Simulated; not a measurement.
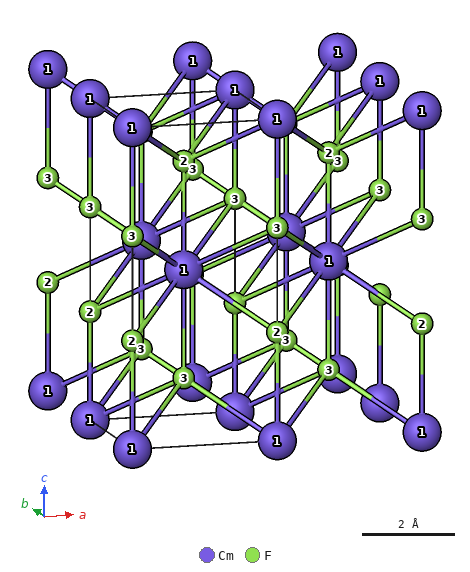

A crystal of CmF₂ (built on the MoSi2 type) (coarse preliminary run), before the relaxation. The picture is a ball-and-stick view of the conventional cell (2 times the calculation's cell), repeated 2 × 2 × 1 with one cell outlined, seen slightly off an axis. Lengths and directions refer to the drawn axes.

Case: volume 13.152 Å^3/atom.

Method: DFT LDA, scalar-relativistic, plane waves, PAW.

Input
```yaml
crystal:
  lattice:
    - [-1.6551569455, 1.6551569455, 3.600624246]
    - [1.6551569455, -1.6551569455, 3.600624246]
    - [1.6551569455, 1.6551569455, -3.600624246]
  atoms:
    - { symbol: Cm, position: [0.0, 0.0, 0.0], spin: 6.71 }
    - { symbol: F, position: [0.3374097099, 0.3374097099, 0.0] }
    - { symbol: F, position: [0.6625902901, 0.6625902901, 0.0] }
basis:
  ecutwfc: 420
  ecutrho_ratio: 4
kpoints:
  mp_grid: { grid: [8, 8, 8] }
hamiltonian:
  xc: lda
scf:
  occupations: { method: gaussian, width: 0.05 }
output:
  forces: true
  stress: true
  eigenvalues: true
  populations: true
magnetization:
  spin_polarized: true
relax:
  f_tol: 0.04
  max_steps: 40
  cell: { stress_tol: 0.4, fix: [volume] }
```

Command:
```bash
dft run input.yaml --threads 4 --pin off --max-ram 4096MiB --backend cpu --events-out ev --progress --plain --runs-dir out
```

Q: What does the optimiser find from here?

A: The largest moves relative to the cell, 0.008 Å, are those of F2 and F3. F3 goes along −c. Cm stays in place. The drawn cell changes at constant volume: a = b 3.310 → 3.288 Å (−0.7 %), c 7.201 → 7.300 Å (+1.4 %). Near-neighbour distances that change, for instance: Cm1–F2 2.430 → 2.472 Å, Cm1–Cm1 3.310 → 3.288 Å, Cm1–F2 (another image) 2.617 → 2.606 Å. The space group stays I4/mmm (No. 139). The energy falls by 6.2 meV per cell of the calculation in 2 accepted moves (3 points after the start). Largest force component: 0.035 eV/Å at the start, 0.0077 eV/Å at the end. The pressure goes from −4.50 to −5.36 GPa. At 1 point the geometry stayed and the basis and grid were re-selected for the new cell (energy shift of 0.5 meV per cell of the calculation at most each time). The run may lie on a higher electronic state than the lowest, so the end point isn't shown to be the ground-state structure.

History of the run:

| step | E − E(0), meV/atom | largest force component, eV/Å | pressure, GPa | note |
| --- | --- | --- | --- | --- |
| 0 | 0.00 | 0.0349 | -4.50 |  |
| 1 | -1.57 | 0.0977 | -5.27 |  |
| 2 | -1.91 | 0.0078 | -5.38 |  |
| 3 | -2.06 | 0.0077 | -5.36 | same geometry, new basis |

Final geometry:

```
CELL_PARAMETERS angstrom
-1.64392 1.64392 3.65001
1.64392 -1.64392 3.65001
1.64392 1.64392 -3.65001
ATOMIC_POSITIONS crystal
Cm 0.00000 0.00000 0.00000
F 0.33857 0.33857 0.00000
F 0.66143 0.66143 0.00000
```

The end point in the same view:

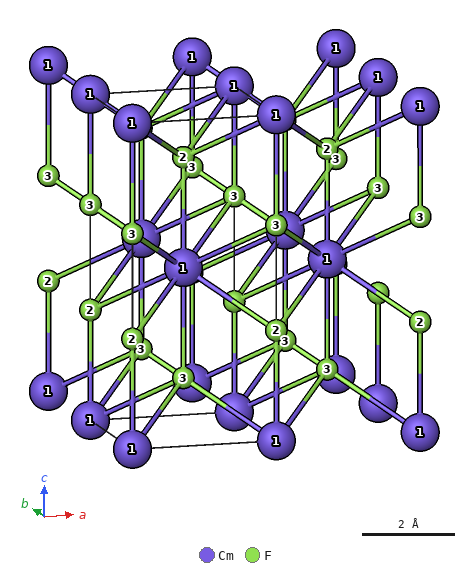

Run time: the LDA fixed-volume relaxation behind this (3 atoms in its input) took 18 s (wall time) on 4 threads of Arm Neoverse N1, with a peak memory of 0.44 GiB. The host was shared with other jobs. The program was a development build.
